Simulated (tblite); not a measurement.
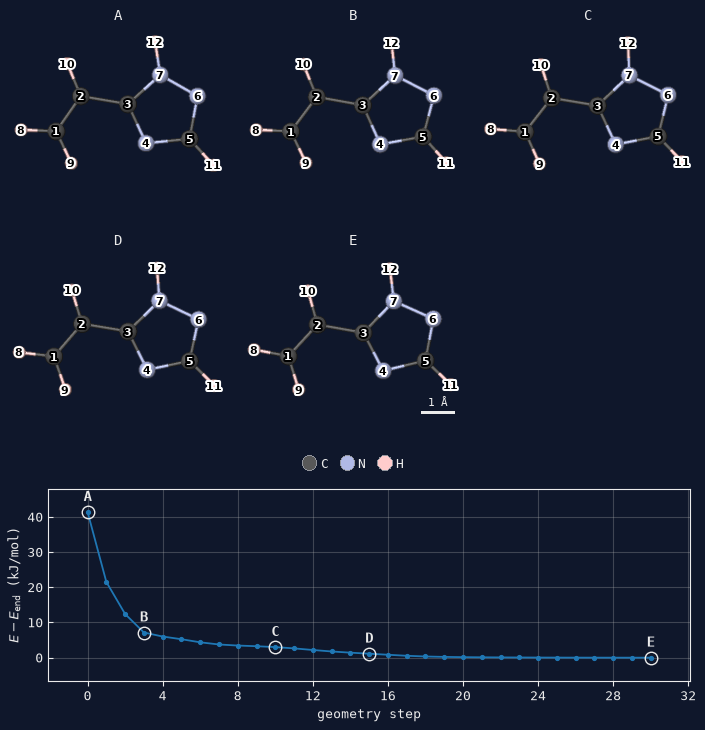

Frames of a relaxation of C₄H₅N₃, marked on the history of the run. The picture is a ball-and-stick view, seen face on.

These are results of GFN2-xTB geometry optimisation, gas phase (tblite 0.8.0), not measurements. 

Describe the path.

The largest move after the best rigid fit is that of H9, 0.24 Å. By element the largest moves are H 0.24 Å, C 0.12 Å, N 0.10 Å. Among the contacts that change: C2–C3 1.477 → 1.441 Å, C5–N6 1.345 → 1.314 Å, N7–H12 1.039 → 1.008 Å, C5–H11 1.098 → 1.070 Å. Bond angles that change, for instance: N4–C5–N6 106.2° → 114.3°, N6–N7–H12 128.2° → 120.6°, C1–C2–C3 115.4° → 122.6°. After 30 geometry steps the energy has fallen by 41.4 kJ/mol. The run took 0.15 s on 1 thread of Arm Neoverse V1, on a shared host. From step 0 to 3: H11 moves most (0.10 Å), energy −34.2 kJ/mol. From step 3 to 10: H10 moves most (0.08 Å), energy −4.15 kJ/mol. From step 10 to 15: H9 moves most (0.13 Å), energy −1.87 kJ/mol. From step 15 to 30: H8 moves most (0.08 Å), energy −1.13 kJ/mol.

```tsv
step	E − E(0), kJ/mol
0	0.00
1	-19.88
2	-28.99
3	-34.24
4	-35.39
5	-36.15
6	-37.03
7	-37.65
8	-37.95
9	-38.14
10	-38.39
11	-38.76
12	-39.21
13	-39.63
14	-39.97
15	-40.26
16	-40.57
17	-40.85
18	-41.06
19	-41.18
21	-41.29
22	-41.32
23	-41.34
24	-41.36
25	-41.37
26	-41.38
27	-41.39
28	-41.39
29	-41.39
30	-41.40
```
